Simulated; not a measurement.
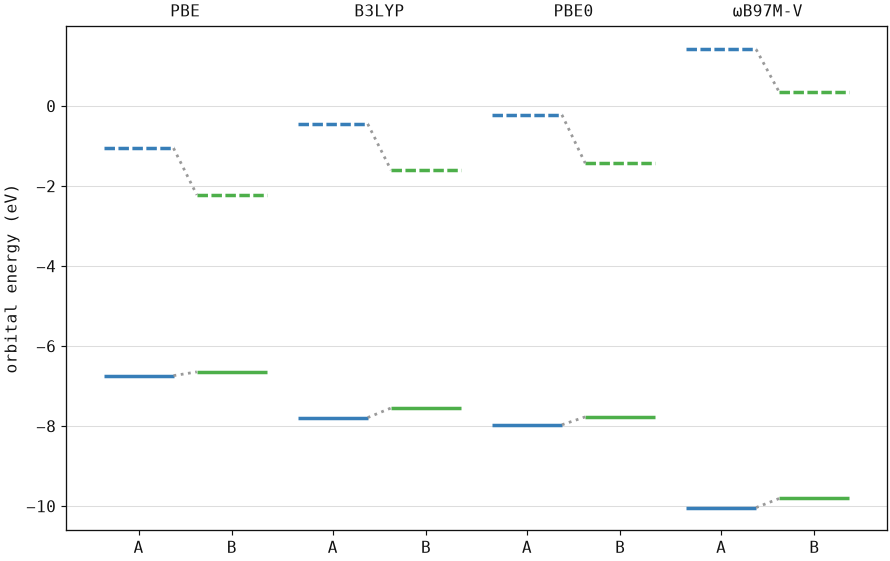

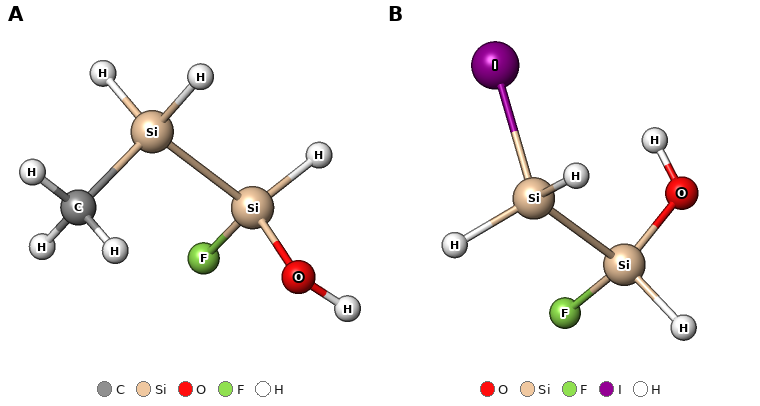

One change: A, CH₇FOSi₂ (SMILES C[SiH2][Si@@H](O)F), becomes B, Si₂H₄OIF (SMILES O[Si@H](F)[SiH2]I). CH₃ on Si is replaced by I. HOMO (solid) and LUMO (dashed) computed in def2-TZVPP at PBE0-D4/def2-TZVP geometries, both minima by their frequencies, gas phase. Empty levels above zero depend strongly on the basis.

> What does the change do to HOMO and LUMO?

PBE: the HOMO rises by 0.09 eV, the LUMO falls by 1.17 eV, and the separation goes from 5.69 to 4.42 eV. B3LYP: the HOMO rises by 0.24 eV, the LUMO falls by 1.15 eV, and the separation goes from 7.34 to 5.95 eV. PBE0: the HOMO rises by 0.20 eV, the LUMO falls by 1.21 eV, and the separation goes from 7.75 to 6.34 eV. ωB97M-V: the HOMO rises by 0.23 eV, the LUMO falls by 1.08 eV, and the separation goes from 11.45 to 10.15 eV.

> Do the functionals agree on the effect?

They agree on the direction for both levels; the HOMO shift lies between 0.09 and 0.24 eV and the LUMO shift between −1.21 and −1.08 eV, while the separations themselves differ by up to 5.8 eV between functionals.

Caveats: core potentials past krypton; spin-orbit coupling is left out, and with I it can shift these values; one conformer of each flexible molecule.
